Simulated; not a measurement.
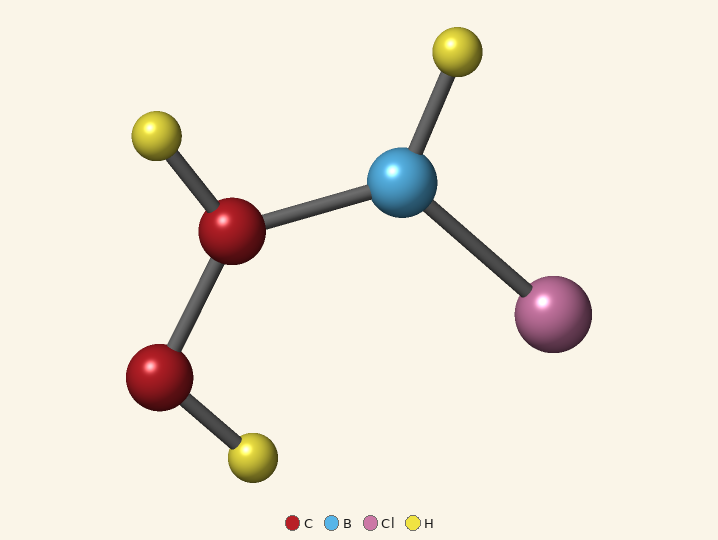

Charge −1, singlet. The computed structure is the end point of a PBE0-D4/def2-TZVPD optimisation. No frequency run is at hand to confirm it as a minimum. Properties computed with RKS PBE0-D4/def2-TZVPPD.

What is the HOMO energy (Kohn–Sham orbital)?

−0.06 eV.

Estimate the dispersion correction.

−13.0 kJ/mol.

The PBE0-D4/def2-TZVPPD run behind this (7 atoms in its input) took 3.5 s of wall time on 2 threads of Arm Neoverse V2. The host was shared, and the program was a development build.
